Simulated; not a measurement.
**1T-CoClI monolayer in a perpendicular field**

Wanted: the out-of-plane response of the 1T-CoClI monolayer. A positive field points along +c.

Calculated with an electronic-structure code; plane-wave DFT, PBE-D3(BJ), built-in PAW.

## Step 1: Starting point

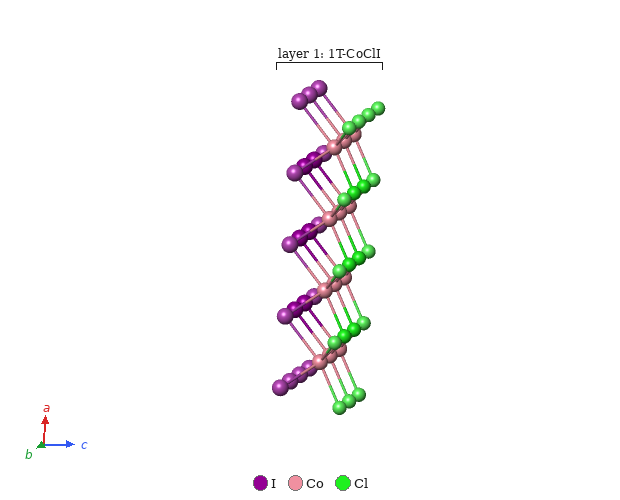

Start, viewed from the side, with the c axis across the page; iodine purple, cobalt pink, chlorine green. 3×2×1 cells are drawn. Some periodic images of atoms are drawn too.

The cell holds 3 atoms: 1 I, 1 Co and 1 Cl. Its edges and angles: a = 3.585 Å, b = 3.585 Å, c = 35.979 Å, α = 90.0°, β = 90.0°, γ = 120.0°. Vacuum lies along c.

## Step 2: Relaxation

The starting cell is a guess, so the in-plane lattice and the atoms are relaxed first, with the slab cut off from its images along the normal.

input.yaml reads:

```yaml
crystal:
  lattice:
    - [3.585201, 0.0, 0.0]
    - [-1.7926005, 3.1048751437, 0.0]
    - [0.0, 0.0, 35.9793226425]
  atoms:
    - { symbol: I, position: [0.6666666667, 0.3333333333, 0.4655451734] }
    - { symbol: Co, position: [0.0, 0.0, 0.5095953483], spin: 3.0 }
    - { symbol: Cl, position: [0.3333333333, 0.6666666667, 0.5344548266] }
  periodic: [true, true, false]
magnetization:
  spin_polarized: true
kpoints:
  mp_grid: { grid: [12, 12, 1] }
hamiltonian:
  xc: pbe
  dispersion: d3bj
scf:
  occupations: { method: fermi_dirac, width: 0.05 }
  convergence: { dr2_threshold: 1.0e-09 }
relax:
  f_tol: 0.004
  max_steps: 90
  cell: {}
output:
  write_potential: true
  write_density: true
  volumetric_format: npy
```

Run with:

```sh
$ dft run input.yaml --threads 4 --pin off --max-ram 6144MiB --backend cpu --events-out ev --progress --plain --runs-dir out
```

Numbers of over 12 decimals in the logs are rounded to 6 here.

Log:

```text
Warning: relax.cell: scf.convergence.dr2_threshold = 1e-9 eV is looser than the 1.92636787939e-10 eV advised for a relaxation that steers and ends on the stress (1e-10 eV for each atom of the cell: 3, times the square of relax.cell.stress_2d_tol = 0.05 N/m over 12.5 Å (the atoms' height at the walk's start and 5 Å past either face), 4.007e-2 GPa, over a crystal's default 0.05). What an SCF threshold leaves in a stress goes as its square root, and in the free energy as the threshold itself, and one threshold admits the most on a small cell: [figures from the program's tests cut] Set scf.convergence.dr2_threshold to 1.92636787939e-10 eV or tighter. [rest of the remark cut]
Engine: dft, x86_64-unknown-linux-gnu
Pseudopotentials: kind: paw
Pseudopotential: I, paw, valence charge 17, recommended cutoff 420 eV (normal), I.paw
Pseudopotential: Co, paw, valence charge 17, recommended cutoff 420 eV (normal), Co.paw
Pseudopotential: Cl, paw, valence charge 7, recommended cutoff 420 eV (normal), Cl.paw
Functional definition: PBE
  parameter kappa = 0.804
  parameter beta = 0.066725
  exchange = pbe_x(kappa = kappa, mu = beta*pi^2/3)
  correlation = pbe_c(beta = beta)
Crystal: 3 atoms, lattice volume = 400.507 Å³
Basis set: ecut = 420 eV, 7699 PW (Γ), exchange–correlation on 48×48×486 points (8 copies of the dense FFT grid, shifted against one another)
Bands: 27, of which v1, the nominal top of the filled ones, is band 21 counted from 1 (20 counted from 0)
Symmetry: 6 space group operations
Space group: P3m1 (ITA 156), of the structure as read, at distance tolerance 7.4e-5 Å
Magnetic group: BNS 156.49 (UNI 1279), of the structure as read, at distance tolerance 7.4e-5 Å
k-points: 19 of 144 (time reversal used)
Non-local potential: I, projectors of the file, l = 0: 2, l = 1: 2, l = 2: 2, l = 3: 2
Non-local potential: Co, projectors of the file, l = 0: 3, l = 1: 2, l = 2: 3, l = 3: 1
Non-local potential: Cl, projectors of the file, l = 0: 2, l = 1: 2, l = 2: 2
PAW form: soft (Blöchl's): semilocal exchange-correlation on the pseudo side does not see the compensation charge
PAW one-centre angular grid: I, 590 points (default); XC on 64 Gauss nodes
PAW one-centre angular grid: Co, 590 points (default); XC on 64 Gauss nodes
PAW one-centre angular grid: Cl, 110 points (default); XC on 64 Gauss nodes
Initial density: superposition of atomic densities (neutral atoms: chi_scale 0, normalization atom)
Starting moments: Σ|m| = 3 μB on 1 of 3 sites
Initial wavefunctions: pseudopotential atomic-orbital guess
Functional: x = pbe(κ = 0.804, μ = 0.219515), c = pbe(β = 0.066725)
iter 1 solved again at ethr=1.09e-3 eV; its pass at ethr=3.10e-3 eV (dr2=4.49e-1 eV) is discarded
SCF iter   1: F=—  HF=-13717.817569 eV  |F-HF|=—  |Δ(HF+E_count)|=         —  Δρ=1.09e-2 (↑6.08e-3 ↓1.09e-2)  dr2=4.57e-1  dr2_m=1.60e-1  M=2.935 μB ∫|m|=2.947 μB  β_m=0.30  ethr=1.09e-3  ⟨swp⟩=1.6  Hψ=11007  notcnv=0
Mixer restart at iter 1: flushing history
preconditioner: auto → LDOS  [metal: Δε(μ)=0.040 eV  Ē_g=10.549 eV  σ=0.050 eV  W_gap=0.19  n_scr=20 (ndim 8)  ℏωp=8.9 eV  f_vac=0.819  D(μ)=3.87/eV (n_scr^D=14)]
spin=Collinear: LDOS preconditioning applied to the charge; magnetization (m = ρ↑ − ρ↓) channel mixes plain (no charge-response kernel on spin).
SCF iter   2: F=—  HF=-13718.419828 eV  |F-HF|=—  |Δ(HF+E_count)|=   6.02e-1  Δρ=7.74e-3 (↑6.27e-3 ↓7.74e-3)  dr2=1.26e-1  dr2_m=1.25e-1  M=2.885 μB ∫|m|=2.900 μB  β_m=0.51  ethr=1.09e-3  ⟨swp⟩=5.4  Hψ=2771  notcnv=0  defer=17
SCF iter   3: F=—  HF=-13719.266719 eV  |F-HF|=—  |Δ(HF+E_count)|=         —  Δρ=1.92e-2 (↑1.86e-2 ↓1.92e-2)  dr2=1.49e-1  dr2_m=1.27e0  M=1.974 μB ∫|m|=2.047 μB  β_m=0.51  ethr=3.07e-4  ⟨swp⟩=5.3  Hψ=2815  notcnv=0  defer=62
Mixer restart at iter 3: flushing history
SCF iter   4: F=—  HF=-13719.387887 eV  |F-HF|=—  |Δ(HF+E_count)|=   1.21e-1  Δρ=1.61e-2 (↑1.54e-2 ↓1.61e-2)  dr2=8.04e-2  dr2_m=8.94e-1  M=1.662 μB ∫|m|=1.753 μB  β_m=0.32  ethr=3.07e-4  ⟨swp⟩=4.1  Hψ=1982  notcnv=0  defer=55
SCF iter   5: F=—  HF=-13719.456257 eV  |F-HF|=—  |Δ(HF+E_count)|=   6.84e-2  Δρ=7.95e-3 (↑7.95e-3 ↓6.40e-3)  dr2=3.69e-2  dr2_m=1.81e-1  M=1.215 μB ∫|m|=1.318 μB  β_m=0.63  ethr=1.96e-4  ⟨swp⟩=4.6  Hψ=2437  notcnv=0  defer=55
SCF iter   6: F=—  HF=-13719.448683 eV  |F-HF|=—  |Δ(HF+E_count)|=   7.57e-3  Δρ=4.06e-3 (↑4.06e-3 ↓3.52e-3)  dr2=9.62e-3  dr2_m=4.87e-2  M=1.027 μB ∫|m|=1.114 μB  β_m=0.63  ethr=8.99e-5  ⟨swp⟩=5.6  Hψ=2931  notcnv=0  defer=42
SCF iter   7: F=—  HF=-13719.453647 eV  |F-HF|=—  |Δ(HF+E_count)|=   4.96e-3  Δρ=1.50e-3 (↑1.13e-3 ↓1.50e-3)  dr2=6.71e-4  dr2_m=6.12e-3  M=1.052 μB ∫|m|=1.144 μB  β_m=0.75  ethr=2.35e-5  ⟨swp⟩=3.5  Hψ=2580  notcnv=0  defer=42
SCF iter   8: F=—  HF=-13719.454066 eV  |F-HF|=—  |Δ(HF+E_count)|=   4.19e-4  Δρ=4.45e-4 (↑4.33e-4 ↓4.45e-4)  dr2=4.22e-4  dr2_m=6.67e-4  M=1.033 μB ∫|m|=1.122 μB  β_m=0.74  ethr=1.64e-6  ⟨swp⟩=3.1  Hψ=2366  notcnv=0  defer=42
SCF iter   9: F=—  HF=-13719.454053 eV  |F-HF|=—  |Δ(HF+E_count)|=   1.25e-5  Δρ=4.70e-4 (↑4.40e-4 ↓4.70e-4)  dr2=6.98e-5  dr2_m=7.29e-4  M=1.029 μB ∫|m|=1.114 μB  β_m=0.73  ethr=1.03e-6  ⟨swp⟩=3.1  Hψ=2003  notcnv=0  defer=42
SCF iter  10: F=—  HF=-13719.454060 eV  |F-HF|=—  |Δ(HF+E_count)|=   6.39e-6  Δρ=2.15e-4 (↑2.15e-4 ↓2.09e-4)  dr2=1.34e-5  dr2_m=1.60e-4  M=1.030 μB ∫|m|=1.115 μB  β_m=0.87  ethr=1.70e-7  ⟨swp⟩=2.6  Hψ=1810  notcnv=0  defer=42
SCF iter  11: F=—  HF=-13719.454059 eV  |F-HF|=—  |Δ(HF+E_count)|=   7.56e-7  Δρ=4.70e-5 (↑4.70e-5 ↓4.53e-5)  dr2=1.06e-6  dr2_m=7.43e-6  M=1.031 μB ∫|m|=1.116 μB  β_m=0.79  ethr=3.26e-8  ⟨swp⟩=3.3  Hψ=2069  notcnv=0  defer=42
SCF iter  12: F=—  HF=-13719.454061 eV  |F-HF|=—  |Δ(HF+E_count)|=   1.83e-6  Δρ=3.27e-6 (↑1.44e-6 ↓3.27e-6)  dr2=1.62e-8  dr2_m=1.75e-8  M=1.031 μB ∫|m|=1.116 μB  β_m=0.89  ethr=2.58e-9  ⟨swp⟩=3.4  Hψ=2300  notcnv=0  defer=42
SCF iter  13: F=—  HF=-13719.454061 eV  |F-HF|=—  |Δ(HF+E_count)|=   6.98e-9  Δρ=2.05e-6 (↑1.70e-6 ↓2.05e-6)  dr2=5.69e-9  dr2_m=1.18e-8  M=1.031 μB ∫|m|=1.116 μB  β_m=0.85  ethr=3.96e-11  ⟨swp⟩=3.3  Hψ=2298  notcnv=0  defer=42
SCF iter  14: F=—  HF=-13719.454061 eV  |F-HF|=—  |Δ(HF+E_count)|=   2.04e-8  Δρ=6.92e-7 (↑6.80e-7 ↓6.92e-7)  dr2=3.09e-9  dr2_m=1.35e-9  M=1.031 μB ∫|m|=1.116 μB  β_m=0.72  ethr=1.39e-11  ⟨swp⟩=2.9  Hψ=2018  notcnv=0  defer=42
SCF iter  15: F=—  HF=-13719.454061 eV  |F-HF|=—  |Δ(HF+E_count)|=   2.89e-9  Δρ=2.13e-7 (↑5.46e-8 ↓2.13e-7)  dr2=9.32e-11  dr2_m=5.18e-11  M=1.031 μB ∫|m|=1.116 μB  β_m=0.82  ethr=7.55e-12  ⟨swp⟩=2.6  Hψ=1797  notcnv=0  defer=42
[...]
SCF iter   7: F=—  HF=-13719.896842 eV  |F-HF|=—  |Δ(HF+E_count)|=   6.42e-5  Δρ=1.96e-6 (↑1.96e-6 ↓1.62e-6)  dr2=8.82e-9  dr2_m=1.08e-8  M=2.825 μB ∫|m|=2.869 μB  β_m=0.87  ethr=4.44e-11  ⟨swp⟩=4.4  Hψ=2828  notcnv=0  defer=35
SCF iter   8: F=—  HF=-13719.896842 eV  |F-HF|=—  |Δ(HF+E_count)|=   1.13e-7  Δρ=5.76e-7 (↑5.76e-7 ↓5.44e-7)  dr2=1.15e-8  dr2_m=4.01e-10  M=2.825 μB ∫|m|=2.869 μB  β_m=0.74  ethr=2.15e-11  ⟨swp⟩=3.1  Hψ=2153  notcnv=0  defer=35
SCF iter   9: F=—  HF=-13719.896842 eV  |F-HF|=—  |Δ(HF+E_count)|=   1.93e-8  Δρ=4.67e-7 (↑4.67e-7 ↓3.07e-7)  dr2=9.12e-10  dr2_m=3.96e-10  M=2.825 μB ∫|m|=2.869 μB  β_m=0.68  ethr=2.15e-11  ⟨swp⟩=3.4  Hψ=1939  notcnv=0  defer=35
iter 10 met the thresholds in force, and the SCF goes on: an eigenvalue changes by 3.95 meV, over its tolerance of 0.05 meV (output.eigenvalues, Limitations)
SCF iter  10: F=-13719.896842 eV  HF=-13719.896842 eV  |F-HF|=4.77e-9  |Δ(HF+E_count)|=   6.44e-8  Δρ=1.29e-7 (↑6.21e-8 ↓1.29e-7)  dr2=1.98e-11  dr2_m=2.39e-11  M=2.825 μB ∫|m|=2.869 μB  β_m=0.81  ethr=2.22e-12  ⟨swp⟩=19.2  Hψ=8329  notcnv=0
iter 11 met the thresholds in force, and the SCF goes on: an eigenvalue changes by 3.57 meV, over its tolerance of 0.05 meV (output.eigenvalues, Limitations)
SCF iter  11: F=-13719.896842 eV  HF=-13719.896842 eV  |F-HF|=1.82e-9  |Δ(HF+E_count)|=   2.92e-9  Δρ=7.74e-8 (↑3.01e-8 ↓7.74e-8)  dr2=2.95e-11  dr2_m=8.75e-12  M=2.825 μB ∫|m|=2.869 μB  β_m=1.00  ethr=1.00e-12  ⟨swp⟩=8.4  Hψ=5835  notcnv=0
Mixer restart at iter 11: flushing history
iter 12 met the thresholds in force, and the SCF goes on: an eigenvalue changes by 0.07 meV, over its tolerance of 0.05 meV (output.eigenvalues, Limitations)
SCF iter  12: F=-13719.896842 eV  HF=-13719.896842 eV  |F-HF|=1.96e-10  |Δ(HF+E_count)|=   1.89e-9  Δρ=9.13e-8 (↑1.81e-8 ↓9.13e-8)  dr2=1.22e-10  dr2_m=7.20e-12  M=2.825 μB ∫|m|=2.869 μB  β_m=1.00  ethr=1.00e-12  ⟨swp⟩=8.5  Hψ=5508  notcnv=0  κ⁻¹=1.0e0(r=1)
iter 13 met the thresholds in force, and the SCF goes on: an eigenvalue changes by 0.06 meV, over its tolerance of 0.05 meV (output.eigenvalues, Limitations)
SCF iter  13: F=-13719.896842 eV  HF=-13719.896842 eV  |F-HF|=4.73e-11  |Δ(HF+E_count)|=  3.64e-11  Δρ=1.12e-7 (↑2.48e-8 ↓1.12e-7)  dr2=1.04e-10  dr2_m=1.46e-11  M=2.825 μB ∫|m|=2.869 μB  β_m=1.00  ethr=1.00e-12  ⟨swp⟩=6.7  Hψ=5015  notcnv=0  κ⁻¹=3.6e-2(r=2)
SCF iter  14: F=-13719.896842 eV  HF=-13719.896842 eV  |F-HF|=4.55e-11  |Δ(HF+E_count)|=  6.91e-11  Δρ=5.51e-8 (↑1.36e-8 ↓5.51e-8)  dr2=1.54e-11  dr2_m=3.96e-12  M=2.825 μB ∫|m|=2.869 μB  ethr=1.00e-12  ⟨swp⟩=6.3  Hψ=4930  notcnv=0
WARN: dispersion: an atom stands within reach of a switch of its C6 between two reference coordination numbers of its element: through that C6 alone, e_disp changes by 0.025 eV or more while the distances to its neighbours run over a stretch of 0.05 Å that contains this geometry (sites counted from 0 in the run's list of atoms or, in a supercell that it derives, in that cell's: here a list of 3) — site 1 (Co): coordination number 5.092 (about 4.80 to 5.38 with every neighbour 0.05 Å farther or nearer), switch near 5.352 between the references 2.926 (weight 1.00) and 7.779 (weight 0.00), e_disp changing by some 0.03 eV. [rest of the remark cut]
SCF 8 converged in 14 iterations: F = -13719.896842 eV  dr2 = 1.54e-11
relax step   8: F+E_penalty+E_count = -13719.89684178 eV  Δ(F+E_penalty+E_count) = -2.255e-3 eV  max|allowed force component| = 5.470e-4 eV/Å  Δτ_max = 0.0000 Å  P = +0.043 N/m  Ω = 434.157 Å³  fix = [c, alpha, beta]  reactions: c +0.000 N/m  stress off target by 4.32e-2 N/m on what of the cell is left free  SCF on the basis re-selected at this cell (its energy is not comparable with the rows above)  (14 SCF iters)
basis re-selected at this cell: Δ(F+E_penalty+E_count) = -2.255e-3 eV, ΔP = +0.044 N/m vs the last step (what re-selecting the basis moved, of the pressure what is left beyond the Pulay correction that the steps carried, after the strain that the cell walked since its last selection, with what the two solves' SCF thresholds leave and, on support functions, any second-order correction that the steps lacked; it is no measure of the basis error at this ecutwfc). The dense FFT grid was sized anew with the basis: this SCF ran on 25×25×243 points, the steps before it on 24×24×243, so part of this shift can come from that change (see relax.cell in the input reference). [rest of the remark cut]
WARN: The output density's exchange-correlation potential varies sharply where the density is thin. Do not read a vacuum level from v_tot or v_xc, or from such a field of the output density. On a cell that repeats whose density bears no net charge and no dipole along the vacuum's axis use v_es (v_loc + v_h of the components); under efield.dipole_correction with no amplitude use v_es + v_field, which holds any externa [...]
SCF converged after 14 iterations
an eigenvalue changed by more than its tolerance at an iteration that met the thresholds in force, so the SCF went on 4 times, its first undamped step at iteration 11: the last check found none over its tolerance
Magnetization: 2.8248 μB (21.9124 up, 19.0876 down)
Absolute magnetization: 2.8694 μB (∫|ρ↑−ρ↓|, with the PAW one-centre terms)
Spin contamination: 0.0293 ħ² per cell (⟨S²⟩ above its minimum at these occupations)
Per-site moments (μB) at R_I (Å): [(0.152622, 1.129924), (2.332187, 1.014108), (0.148606, 1.014108)]
Free energy (F): -13719.896842 eV
Harris-Foulkes:  -13719.896842 eV  (|F-HF|=4.55e-11)
Internal energy: -13719.879277 eV  (E = F + TS)
E sigma→0 (E₀):  -13719.888060 eV
Entropy (-TS):   -0.017564 eV (-5.855 meV/atom)
Fermi energy:    -5.444410 eV
--- Per-component energies (eV) ---
  E_band       = -1321.167361
  E_kinetic    = 794.404777
  E_local      = -102042.325987  (includes V_loc(G=0)·N_el)
  E_nonlocal   = 403.633793
  E_hartree    = 50441.002301
  E_xc         = -389.980538
  E_vxc        = -450.134774  (∫ρ·V_xc dr)
  E_paw        = -6995.512516  (= ΣΔE_a)
  E_vpaw       = -908.750413  (= ΣTr[D̂ρ^β])
  E_aug_tail   = 0.000163  (compensation charges beyond the density's cutoff)
  E_ewald      = 44069.553674
  E_disp       = -0.654945  (pairwise vdW)
  E_smearing   = -0.017564  (= −TS)
  E_closure    = -0.000000  (closes the sum)
  Σ components = -13719.896842   (vs F -13719.896842, Δ=0.00e0)
--- Forces (eV/Å), atoms counted from 1 ---
  atom   1  I     -0.00000000    -0.00000000     0.00001374
  atom   2  Co     0.00000000    -0.00000000     0.00053306
  atom   3  Cl     0.00000000     0.00000000    -0.00054712
  max |Σ_I F_I| component: 3.15e-7 eV/Å
--- 2D stress c σ (N/m, compression-positive) ---
        0.043201      -0.000000       0.000000
        0.000000       0.043201       0.000000
        0.000000       0.000000       0.000000
  P = ½ c Tr σ = 0.0432 N/m
--- Band table (eV; the first three rows and the last of 38) ---
  k-point 0 ↑: bands = [... 17 lower, -7.6063, -7.0057, -7.0057, -5.2301, -5.2301, -2.0624, -0.7482, -0.1137, ... 2 higher]
  k-point 1 ↑: bands = [... 17 lower, -7.5890, -7.0394, -6.9834, -5.5951, -5.3030, -1.8354, -0.6180, 0.0629, ... 2 higher]
  k-point 2 ↑: bands = [... 17 lower, -7.5114, -7.0773, -6.9741, -6.2962, -5.4672, -1.3055, -0.3851, 0.1844, ... 2 higher]
  k-point 18 ↓: bands = [... 17 lower, -5.8674, -5.7238, -5.4328, -4.5345, -4.0244, -0.7007, 0.9819, 1.9460, ... 2 higher]
  the weakly bound empty levels are not read free of the cell's end (no_gap_told)
--- Relaxed structure (7 steps of the walk, 7 accepted, 1 SCFs on fresh bases) ---
  F+E_penalty+E_count = -13719.89684178 eV   max|allowed force component| = 5.470e-4 eV/Å   (the final SCF, on the basis selected at the relaxed cell)
  cell:  # Å, volume = 434.1571 Å³
    - [3.732773, 0.0, 0]
    - [-1.866387, 3.232677, 0]
    - [0, 0, 35.9793226425]
  atoms:
    - { symbol: I, position: [0.666667, 0.333333, 0.460910] }
    - { symbol: Co, position: [0, 0, 0.507903] }
    - { symbol: Cl, position: [0.333333, 0.666667, 0.540782] }
```

Elapsed: 1.9 min, on 4 threads of Intel Xeon Platinum 8488C (Sapphire Rapids), shared host; peak memory 1 GiB.

Relaxation path:

```tsv
step	energy less that of the first step (eV)	largest force component (eV/Å)	volume (Å³)
1	0.0000	2.0761	400.51
2	-0.2650	0.6096	391.93
3	-0.3955	0.3635	410.31
4	-0.4339	0.1404	423.96
5	-0.4404	0.0314	434.02
6	-0.4405	0.0133	434.39
7	-0.4405	0.0008	434.16
8*	-0.4428	0.0005	434.16
```

Relaxation steps marked * repeat the geometry before them on a plane-wave basis chosen anew for their cell, so energy and pressure can jump there.

The run keeps the 6 symmetry operations that it works with, so distortions that break them were not tested.

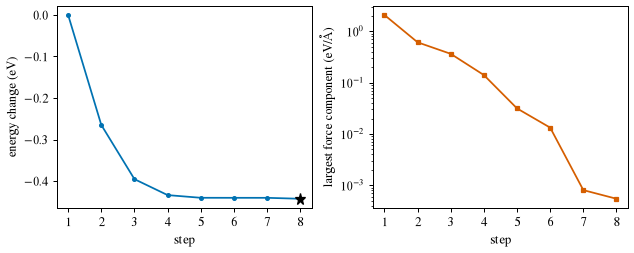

Energy and largest force along the relaxation. Stars mark steps on a basis chosen anew.

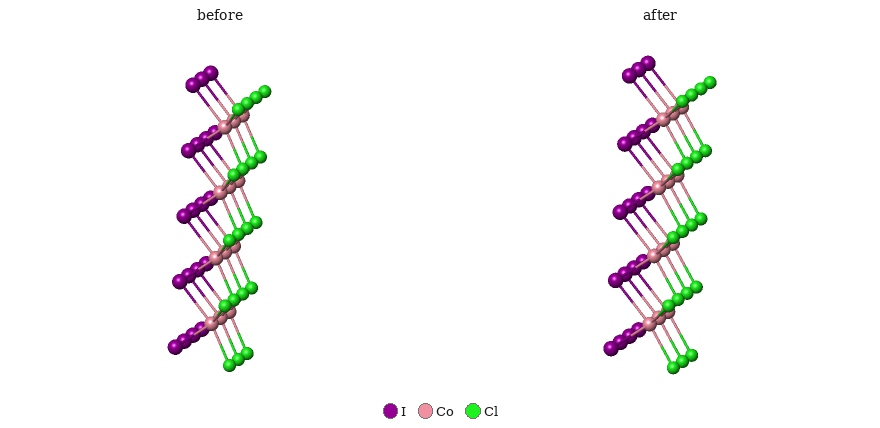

The structure before and after the relaxation, drawn at the same scale.

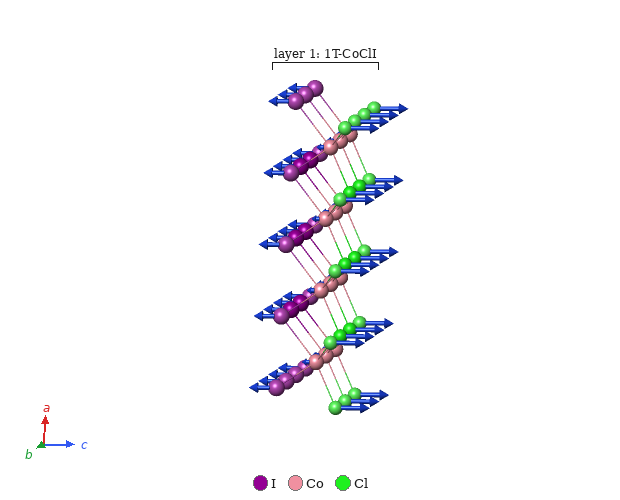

Displacements in the relaxation, exaggerated, measured against the changing cell; the longest in the cell stands for 0.23 Å. 3×2×1 cells are drawn. Some periodic images of atoms are drawn too.

```tsv
cell as run	before	after	change
a (Å)	3.585	3.733	+4.1 %
b (Å)	3.585	3.733	+4.1 %
```

The atoms that moved most (Å, along periodic axes as changes of fractional coordinates times the final cell, across vacuum about the mean position):

```tsv
atom	dx	dy	dz	length
Cl3	0.000	0.000	0.228	0.228
I1	0.000	0.000	-0.167	0.167
Co2	0.000	0.000	-0.061	0.061
```

Final coordinates:

```cif
data_structure
_symmetry_space_group_name_H-M 'P 1'
_symmetry_Int_Tables_number 1
_cell_length_a 3.7328
_cell_length_b 3.7328
_cell_length_c 35.9793
_cell_angle_alpha 90.000
_cell_angle_beta 90.000
_cell_angle_gamma 120.000
_cell_volume 434.16
loop_
_atom_site_label
_atom_site_type_symbol
_atom_site_fract_x
_atom_site_fract_y
_atom_site_fract_z
_atom_site_occupancy
I1 I 0.66667 0.33333 0.46091 1
Co2 Co 0.00000 0.00000 0.50790 1
Cl3 Cl 0.33333 0.66667 0.54078 1
```

This step gave:

| Quantity | Value |
| --- | --- |
| energy at zero smearing | -13719.8881 eV |
| total moment | 2.825 μB |
| site moments | 0.1526, 2.332, 0.1486 μB |

Site moment by atom:

```tsv
atom	site moment (μB)
I1	0.15
Co2	2.33
Cl3	0.15
```

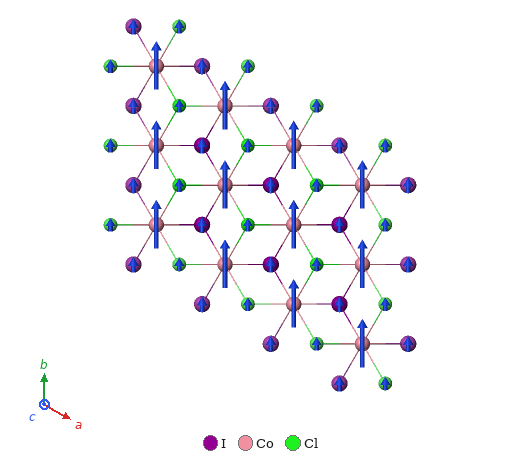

Site moment as arrows, the longest 2.33 μB. Up and down stand for the sign. Arrows give size and sign along the axis of quantisation, drawn up and down the page. Each arrow also spans its atom, so small moments look longer than they are. 3×2×1 cells are drawn. Some periodic images of atoms are drawn too.

The lattice constant a goes from 3.585 to 3.733 Å.

(Continued in part 2 of 4.)

[Logs are printed without paths, hosts, clocks, repeated set-up lines and the standing remarks that a program may print on its own settings, such as how far it seeks lower states.]

[Hosts, paths, dates, database ids (printed as entryN), source tags and the programs' standing remarks are cut or masked in the printed files.]

[Maps of the electrostatic potential energy from the program leave out the sawtooth potential of an applied field or a dipole correction, so their vacuum need not be flat; planar profiles and work functions include it.]
